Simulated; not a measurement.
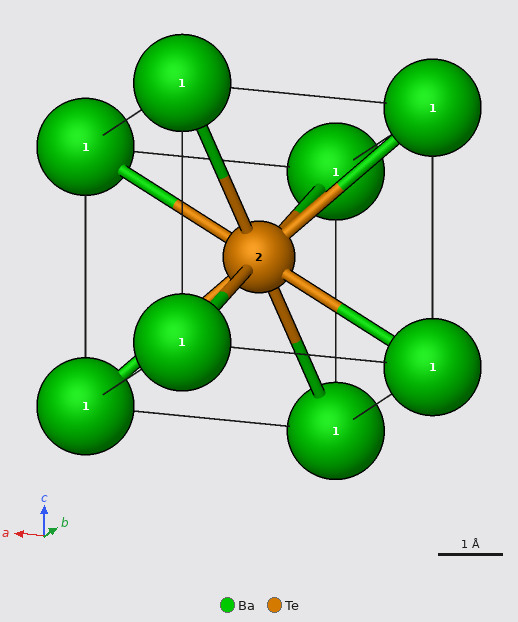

The input geometry (ball-and-stick view of the cell of the calculation, seen at an oblique angle; atoms are numbered from 1 in the order of the input). Near neighbours in the crystal (not all of them lie inside the picture): Ba has 8 Te at 3.68 Å; Te has 8 Ba at 3.68 Å.

# Run report: BaTe, Wannier-function calculation

- system: BaTe (Pm-3m, 2 atoms in the cell)
- method: maximally localised Wannier functions of HSE06 bands, plane waves, PAW, no spin polarisation (unnamed code)

The structure was built on a prototype by a generator. The geometry comes from this level: r2SCAN. It belongs to a series of runs on one base structure; here: cation s and anion p, disentangled. Figures and captions count atoms from 1; the log counts them from 0 in places.

### Input
```yaml
crystal:
  lattice:
    - [4.2448181598, 0.0, 0.0]
    - [0.0, 4.2448181598, 0.0]
    - [0.0, 0.0, 4.2448181598]
  atoms:
    - { symbol: Ba, position: [0.0, 0.0, 0.0] }
    - { symbol: Te, position: [0.5, 0.5, 0.5] }
kpoints:
  mp_grid: { grid: [4, 4, 4] }
  band_path:
    path:
      - [0.0, 0.0, 0.0]
      - [0.0, 0.5, 0.0]
      - [0.5, 0.5, 0.0]
      - [0.5, 0.5, 0.5]
      - [0.0, 0.5, 0.5]
    npoints: 1
hamiltonian:
  xc: hse06
scf:
  occupations: { method: fixed }
  n_extra_bands: 6
output:
  forces: false
  stress: false
  eigenvalues: true
  wannier:
    kmesh: [4, 4, 4]
    projections: [{ species: Ba, l: s, shell: 6 }, { species: Te, l: p, shell: 5 }]
    minimise: true
    write_hr: true
    conv_tol: 1.0e-08
    max_iter: 3000
    disentanglement: { window: [-1.88, 21.62], frozen_window: [5.62, 9.22] }
```

### File wannier.win
```
! dft wannier90 interface
! projections by site (counted from 0) and shell: 0 6S, 1 5P
! states of the run's bands (counted from 1): 1-31
num_bands = 31
num_wann  = 4
num_iter  = 2000
conv_tol = 1e-8
conv_window = 5
dis_win_min = -1.88
dis_win_max = 21.62
dis_froz_min = 5.62
dis_froz_max = 9.22
dis_num_iter = 10000
guiding_centres = true
write_hr = true

begin unit_cell_cart
Ang
             4.2448181598                      0.0                      0.0
                      0.0             4.2448181598                      0.0
                      0.0                      0.0             4.2448181598
end unit_cell_cart

begin atoms_frac
Ba                       0.0                      0.0                      0.0
Te                       0.5                      0.5                      0.5
end atoms_frac

mp_grid = 4 4 4
```

Run on 4 threads of Arm Neoverse V2, 24 GiB of memory available, shared host.

Command:
```bash
dft run input.yaml --threads 4 --pin off --max-ram 3686MiB --backend cpu --events-out ev --progress --plain --runs-dir out
```

### Log
```
scf.n_extra_bands = 6 over 13 filled bands (N_el = 26.0): the run solves 19 bands
Engine: dft, aarch64-unknown-linux-gnu
Pseudopotentials: kind: paw
Pseudopotential: Ba, paw, valence charge 10, recommended cutoff 420 eV (normal), Ba.paw
Pseudopotential: Te, paw, valence charge 16, recommended cutoff 420 eV (normal), Te.paw
Functional definition: HSE06
  parameter a = 0.25
  parameter omega = 0.11/bohr
  exchange = pbe_x - a*pbe_x_sr(omega) + a*exact_x_sr(omega)
  correlation = pbe_c
davidson cushion auto → on  (no smearing: the cushion is to keep the highest requested band from converging to the state above it; pin scf.eigensolver.cushion to override)
Crystal: 2 atoms, lattice volume = 76.485 Å³
Basis set: ecut = 420 eV, 1503 PW (Γ)
Bands: 19, of which v1, the nominal top of the filled ones, is band 13 counted from 1 (12 counted from 0)
Symmetry: 48 space group operations
Space group: Pm-3m (ITA 221), of the structure as read, at distance tolerance 4.2e-5 Å
k-points: 10 of 64
Non-local potential: Ba, projectors of the file, l = 0: 3, l = 1: 2, l = 2: 2, l = 3: 2
Non-local potential: Te, projectors of the file, l = 0: 2, l = 1: 2, l = 2: 2, l = 3: 2
PAW form: soft (Blöchl's): semilocal exchange-correlation on the pseudo side does not see the compensation charge
PAW frozen core: Ba, regenerated for the run's functional, and the local potential with it (the file was generated under x = pbe(κ = 0.804, μ = 0.2195149727645171), c = pbe(β = 0.06672455060314922))
PAW frozen core: Te, regenerated for the run's functional, and the local potential with it (the file was generated under x = pbe(κ = 0.804, μ = 0.2195149727645171), c = pbe(β = 0.06672455060314922))
PAW one-centre angular grid: Ba, 194 points (default); XC on 64 Gauss nodes
PAW one-centre angular grid: Te, 590 points (default); XC on 64 Gauss nodes
Initial density: superposition of atomic densities (neutral atoms: chi_scale 0, normalization atom), corrected by the library's trained network
Initial wavefunctions: pseudopotential atomic-orbital guess
Functional: x = pbe(κ = 0.804, μ = 0.2195149727645171), c = pbe(β = 0.06672455060314922), warm-up for x = pbe(κ = 0.804, μ = 0.2195149727645171) + 0.25 (exact − pbe) at short range (hse, ω = 0.20786987370883472 Å⁻¹), c = pbe(β = 0.06672455060314922); HSE06 as pw.x's `hse` composes it (authors' and Libxc's form: `xc: wpbeh`)
SCF iter   1: F=—  HF=-12932.771953 eV  |F-HF|=—  |Δ(HF+E_count)|=         —  Δρ=1.29e-3  dr2=1.77e-3  ethr=1.77e-3  ⟨swp⟩=12.5  Hψ=1133  notcnv=0
preconditioner: auto → none  [insulator: Δε(μ)=0.873 eV  Ē_g=11.824 eV  n_scr=18 (ndim 8)  ℏωp=15.9 eV  f_vac=0.000]
SCF iter   2: F=—  HF=-12932.773805 eV  |F-HF|=—  |Δ(HF+E_count)|=   1.85e-3  Δρ=6.35e-4  dr2=1.96e-4  ethr=6.82e-6  ⟨swp⟩=7.2  Hψ=782  notcnv=0  defer=1
SCF iter   3: F=-12932.774444 eV  HF=-12932.774232 eV  |F-HF|=2.12e-4  |Δ(HF+E_count)|=   4.26e-4  Δρ=3.40e-4  dr2=3.45e-5  ethr=7.53e-7  ⟨swp⟩=4.1  Hψ=544  notcnv=0  defer=12
SCF 1 stopped early in 3 iterations: F = -12932.774444 eV  dr2 = 3.45e-5
  greatest PAW one-centre occupation: 0.998 electrons in one spin orbital (limit 2), on the Te atom at site 1 (counted from 0), in its partial waves of l = 2
Initial density: handed on by an earlier stage of this run
Initial wavefunctions: those handed on with the density
Functional: x = pbe(κ = 0.804, μ = 0.2195149727645171) + 0.25 (exact − pbe) at short range (hse, ω = 0.20786987370883472 Å⁻¹), c = pbe(β = 0.06672455060314922); HSE06 as pw.x's `hse` composes it (authors' and Libxc's form: `xc: wpbeh`)
Exchange kernel: α = 0.2500, screened, ω = 0.2079 Å⁻¹, Wigner–Seitz truncation, v(0) = 1039.3464 eV·Å³, q-mesh 4×4×4, nearest image of the exchange supercell L = 16.98 Å, pair-density grid 20×20×20, without the augmentation charges, whose exchange is taken in its separable form by FFT convolution over the k-point mesh (sized by the pseudopotential files, 30×30×30 at the most), smooth part of the exact exchange by density-matrix convolution
Frozen-core exchange: fock
SCF iter   1: F=—  HF=-12942.379549 eV  |F-HF|=—  |Δ(HF+E_count)|=         —  Δρ=2.72e-3  dr2=1.50e-2  ethr=1.33e-6  ⟨swp⟩=10.5  Hψ=1169  notcnv=0
preconditioner: auto → none  [insulator: Δε(μ)=1.588 eV  Ē_g=13.337 eV  n_scr=18 (ndim 8)  ℏωp=15.9 eV  f_vac=0.000]
SCF iter   2: F=—  HF=-12942.374192 eV  |F-HF|=—  |Δ(HF+E_count)|=   5.36e-3  Δρ=1.16e-3  dr2=1.09e-3  ethr=1.33e-6  ⟨swp⟩=6.7  Hψ=877  notcnv=0  defer=6
SCF iter   3: F=—  HF=-12942.377548 eV  |F-HF|=—  |Δ(HF+E_count)|=   3.36e-3  Δρ=7.57e-4  dr2=3.39e-4  ethr=1.33e-6  ⟨swp⟩=5.4  Hψ=725  notcnv=0  defer=2
SCF iter   4: F=—  HF=-12942.377500 eV  |F-HF|=—  |Δ(HF+E_count)|=   4.80e-5  Δρ=3.37e-4  dr2=6.33e-5  ethr=1.26e-6  ⟨swp⟩=3.5  Hψ=469  notcnv=0
iter 5 solved again at ethr=6.38e-10 eV; its pass at ethr=1.95e-7 eV (dr2=1.66e-7 eV) is discarded
SCF iter   5: F=—  HF=-12942.377499 eV  |F-HF|=—  |Δ(HF+E_count)|=   1.24e-6  Δρ=1.66e-5  dr2=6.15e-6  ethr=6.38e-10  ⟨swp⟩=5.8  Hψ=1301  notcnv=0
eigensolver tolerance schedule calibrated: the retry pair's looser diagonalisation under-reported the residual by θ = 0.40 (0.16/decade); ethr = c·dr2/N_el runs at the constant in force after the calibration composes with the one it found (an armed cap, an earlier calibration), c = 3.9e-2
SCF iter   6: F=—  HF=-12942.377550 eV  |F-HF|=—  |Δ(HF+E_count)|=   5.12e-5  Δρ=4.38e-5  dr2=3.92e-6  ethr=4.10e-10  ⟨swp⟩=8.6  Hψ=1035  notcnv=0  defer=5
SCF iter   7: F=-12942.377549 eV  HF=-12942.377549 eV  |F-HF|=8.23e-9  |Δ(HF+E_count)|=   1.34e-6  Δρ=5.10e-6  dr2=1.31e-7  ethr=4.10e-10  ⟨swp⟩=5.6  Hψ=791  notcnv=0
SCF 2 stopped early in 7 iterations: F = -12942.377549 eV  dr2 = 1.31e-7
hybrid outer 1: dexx = +3.865e-3 eV, tail = 4.86e-5 eV
Exchange kernel: α = 0.2500, screened, ω = 0.2079 Å⁻¹, Wigner–Seitz truncation, v(0) = 1039.3464 eV·Å³, q-mesh 4×4×4, nearest image of the exchange supercell L = 16.98 Å, pair-density grid 20×20×20, without the augmentation charges, whose exchange is taken in its separable form by FFT convolution over the k-point mesh (sized by the pseudopotential files, 30×30×30 at the most), smooth part of the exact exchange by density-matrix convolution
Frozen-core exchange: fock
SCF iter   1: F=—  HF=-12942.377584 eV  |F-HF|=—  |Δ(HF+E_count)|=         —  Δρ=2.29e-5  dr2=7.81e-7  ethr=9.35e-7  ⟨swp⟩=4.5  Hψ=462  notcnv=0
preconditioner: auto → none  [insulator: Δε(μ)=1.507 eV  Ē_g=13.330 eV  n_scr=18 (ndim 8)  ℏωp=15.9 eV  f_vac=0.000]
iter 2 solved again at ethr=2.59e-10 eV; its pass at ethr=2.93e-9 eV (dr2=6.75e-8 eV) is discarded
SCF iter   2: F=-12942.377584 eV  HF=-12942.377584 eV  |F-HF|=3.82e-8  |Δ(HF+E_count)|=   9.69e-8  Δρ=1.06e-5  dr2=8.17e-8  ethr=2.59e-10  ⟨swp⟩=2.6  Hψ=1164  notcnv=0
SCF 3 converged in 2 iterations: F = -12942.377584 eV  dr2 = 8.17e-8
```

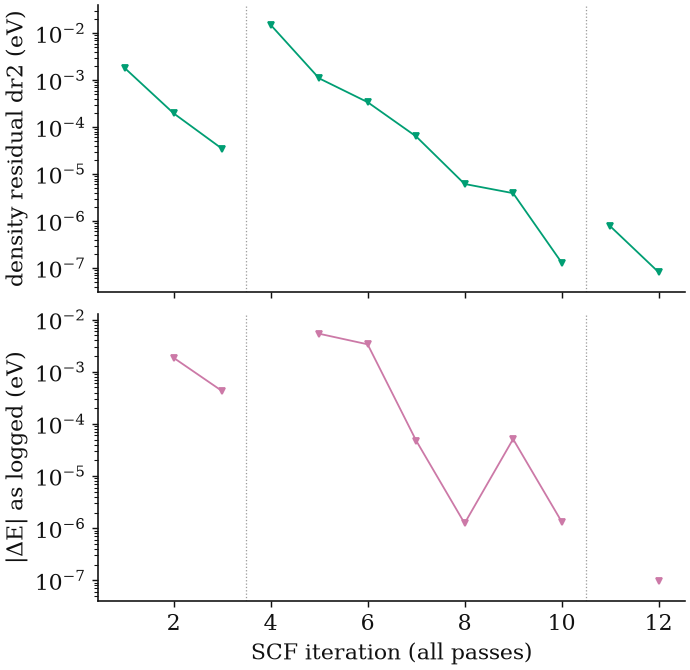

Convergence of the self-consistent field: density residual dr2 and size of the energy change against the SCF iteration. The run starts with a semilocal functional; after that each stretch between dotted lines is one SCF of the hybrid functional between two exact rebuilds of the exchange operator by the outer loop. Early passes are stopped at a loose threshold. The passes take 3, 7 and 2 iterations.

```
hybrid outer 2: dexx = +1.283e-7 eV, tail = 1.73e-7 eV, Δε = 1.36e-3 eV (about 2.20e-4 eV left of the loop's levels)
the search or the solves at the SCF's close seem to have found levels that the self-consistency loop had missed (the run counts 1). By its estimate they hold under 1e-12 electrons; where the run keeps them, the occupations were computed again with them
NSCF: frozen V_eff on 5 k-points
NSCF: frozen V_eff on 13 k-points
the Wannier pass solved 13 of the 64 points of its mesh, and has the states at the others by symmetry: states obtained by the crystal's operations at points that were solved too leave a residual of 1.38e-12 eV (read by the count's bands and the next), within 4.17e-6 eV
NSCF: frozen V_eff on 13 k-points
the Wannier pass solved 13 of the 64 points of its mesh, and has the states at the others by symmetry: states obtained by the crystal's operations at points that were solved too leave a residual of 3.15e-13 eV (read by the count's bands and the next), within 4.17e-6 eV
NSCF: frozen V_eff on 13 k-points
the Wannier pass solved 13 of the 64 points of its mesh, and has the states at the others by symmetry: states obtained by the crystal's operations at points that were solved too leave a residual of 1.28e-13 eV (read by the count's bands and the next), within 4.17e-6 eV
NSCF: frozen V_eff on 13 k-points
the Wannier pass solved 13 of the 64 points of its mesh, and has the states at the others by symmetry: states obtained by the crystal's operations at points that were solved too leave a residual of 1.67e-13 eV (read by the count's bands and the next), within 4.17e-6 eV
hybrid SCF converged: 2 outer / 9 inner (+3 warm-up), last move |dexx| = 1.28e-7 eV, tail = 1.73e-7 eV
Stability not checked: this state was not tested for a lower state beside it, because the functional holds exact exchange (a hybrid, or Hartree-Fock), whose exchange loop this test does not read (fock_operator; see scf.lower_state_search)
Free energy (F): -12942.377584 eV
Frozen-core exchange: fock
Harris-Foulkes:  -12942.377584 eV  (|F-HF|=3.82e-8)
Internal energy: -12942.377584 eV  (E = F + TS)
E sigma→0 (E₀):  -12942.377584 eV
Fermi energy:    8.118169 eV
--- Per-component energies (eV) ---
  E_band       = -343.822126
  E_kinetic    = 349.144865
  E_local      = -1659.403055  (includes V_loc(G=0)·N_el)
  E_nonlocal   = -254.755100
  E_hartree    = 963.280692
  E_xc         = -236.255514
  E_vxc        = -194.055978  (∫ρ·V_xc dr)
  E_exx        = -64.178958  (= α·E_x^exact, valence–valence)
  E_paw        = -9891.380206  (= ΣΔE_a)
  E_vpaw       = -382.950246  (= ΣTr[D̂ρ^β])
  E_aug_tail   = -0.000189  (compensation charges beyond the density's cutoff)
  E_ewald      = -2148.501183
  E_core_change = -0.328936  (= ΣΔE_core)
  E_smearing   = -0.000000  (= −TS)
  E_closure    = -0.000000  (closes the sum)
  Σ components = -12942.377584   (vs F -12942.377584, Δ=1.82e-12)
--- Band table (eV; the first three rows and the last of 10) ---
  k-point 0: bands = ["-29.6491", "-29.6491", "-29.6491", "-29.6457", "-29.6457", "-21.9190", "-5.8945", "-5.8945", "-5.8945", "-3.2034", "7.7207", "7.7207", "7.7207", "9.6248", "9.6248", "11.4050", "13.6827", "13.6827", "13.6827"]
  k-point 1: bands = ["-29.6492", "-29.6492", "-29.6490", "-29.6457", "-29.6447", "-21.9037", "-6.2521", "-5.8637", "-5.8637", "-2.7429", "5.7165", "7.4846", "7.4846", "10.0009", "11.2739", "13.2460", "13.8924", "13.8924", "13.8935"]
  k-point 2: bands = ["-29.6495", "-29.6495", "-29.6490", "-29.6457", "-29.6438", "-21.8883", "-6.5484", "-5.8325", "-5.8325", "-2.2907", "4.4628", "7.2514", "7.2514", "10.5702", "13.3135", "13.9375", "14.1388", "14.1533", "14.7389"]
  k-point 9: bands = ["-29.6498", "-29.6498", "-29.6498", "-29.6428", "-29.6428", "-21.8323", "-6.1757", "-6.1757", "-6.1757", "-2.1082", "4.9790", "4.9790", "4.9790", "13.6515", "13.6515", "13.6515", "15.5954", "15.5954", "15.5954"]
Wannier search: line search 1 of at most 3000: gauge-dependent spread (as the search counts it) 0.1884169 Å², largest recent change 1.0e-1 Å² and fall left 2.8e-5 Å² against conv_tol 1.0e-8 Å², 0 stops escaped
WARN: [file] by an estimate from the overlaps, the levels of the selected subspace lie 0.020 eV from the frozen bands on average, midway between mesh points. Up to 0.02 eV counts as a good interpolation. More projections, another frozen window or a finer output.wannier.kmesh can bring them closer
```

### File bands.tsv
```
# k_distance	band_0	band_1	band_2	band_3	band_4	band_5	band_6	band_7	band_8	band_9	band_10	band_11	band_12	band_13	band_14	band_15	band_16	band_17	band_18
# fermi_ev = 8.118169
# lock_threshold_ev = 1e-6
# [0, 0, 0] at k_distance = 0.000000
# [0, 0.5, 0] at k_distance = 0.740101
# [0.5, 0.5, 0] at k_distance = 1.480201
# [0.5, 0.5, 0.5] at k_distance = 2.220302
# [0, 0.5, 0.5] at k_distance = 2.960403
# levels_relative_to = fermi_ev
# free_energy_ev = -12942.377584
# largest_residual_norms_ev = 8.330e-4 8.411e-4 1.246e-3 3.354e-4 4.469e-4 9.495e-4 2.733e-4 2.816e-4 3.551e-4 5.099e-4 9.793e-4 1.071e-3 1.074e-3 1.328e-3 1.325e-3 1.327e-3 1.070e-3 1.249e-3 2.519e-3
0.000000	-37.767237	-37.767237	-37.767237	-37.763844	-37.763844	-30.037214	-14.012696	-14.012696	-14.012696	-11.321575	-0.397431	-0.397431	-0.397431	1.506593	1.506593	3.286790	5.564522	5.564522	5.564522
0.740101	-37.767621	-37.767621	-37.767215	-37.763820	-37.761948	-30.006434	-14.666549	-13.950621	-13.950621	-10.408845	-3.655368	-0.866794	-0.866794	2.452079	5.195281	5.819318	6.020613	6.035100	6.620730
1.480201	-37.768107	-37.767597	-37.767597	-37.762856	-37.761006	-29.976998	-14.402063	-14.402063	-13.910418	-10.671792	-2.235849	-2.235849	0.000000	1.718968	3.382125	3.761922	3.761922	7.408749	7.980696
2.220302	-37.768007	-37.768007	-37.768007	-37.760955	-37.760955	-29.950459	-14.293846	-14.293846	-14.293846	-10.226401	-3.139151	-3.139151	-3.139151	5.533323	5.533323	5.533323	7.477261	7.477261	7.477261
2.960403	-37.768107	-37.767597	-37.767597	-37.762856	-37.761006	-29.976998	-14.402063	-14.402063	-13.910418	-10.671792	-2.235849	-2.235849	0.000000	1.718968	3.382125	3.761922	3.761922	7.408749	7.980696
```

### Key numbers

| quantity | value |
| --- | --- |
| outcome | converged |
| space group (tolerance 0.01 Å) | Pm-3m (221) |
| electrons treated | 26 |
| free energy | −12942.3776 eV |
| total spread of the Wannier functions | 14.225 Å² |
| Fermi energy | 8.118 eV |
| gap on the k-point mesh | 1.51 eV |
| wall time | 1.9 min (CPU time 6.9 min) |
| peak memory | 1.2 GiB |
